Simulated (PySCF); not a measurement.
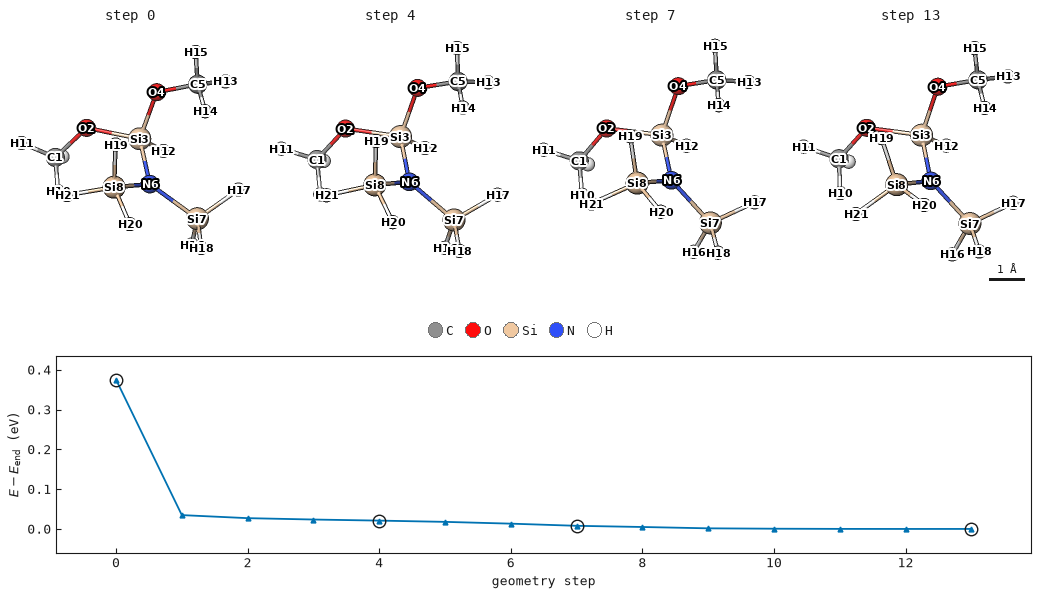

Frames of a relaxation of C$_{2}$H$_{13}$NO$_{2}$Si$_{3}$, marked on the history of the run. A ball-and-stick model, seen at a tilt.

The start comes from GFN2-xTB. Its atoms were then displaced at random by about 0.01 Å.

Computed with PBE0-D3(BJ)/def2-SVP geometry optimisation, gas phase (PySCF 2.14.0, density-fitted response routines). 

Describe the path.

Answer. The atom that moves furthest after the best rigid fit is an H atom (0.79 Å). Largest moves by element: H 0.79 Å, Si 0.33 Å, C 0.23 Å, O 0.18 Å, N 0.10 Å. Among the contacts that change: H–Si 1.426 → 1.494 Å, O–Si 1.590 → 1.645 Å, H–Si 1.451 → 1.496 Å, O–Si 1.607 → 1.649 Å. Bond angles that change, for instance: O–C–H 107.8° → 112.0°, H–Si–H 112.0° → 108.4°, H–C–H 111.5° → 107.9°. Among other motions, groups turn about N–Si by about 35°. Over 13 geometry steps the energy falls by 0.375 eV. The run took 8.8 min on 1 thread of Intel(R) Xeon(R) Processor @ 2.70GHz (shared host). From step 0 to 4: an H atom moves most (0.26 Å), energy −0.354 eV. From step 4 to 7: an H atom moves most (0.42 Å), energy −0.013 eV. From step 7 to 13: an H atom moves most (0.34 Å), energy −0.008 eV.
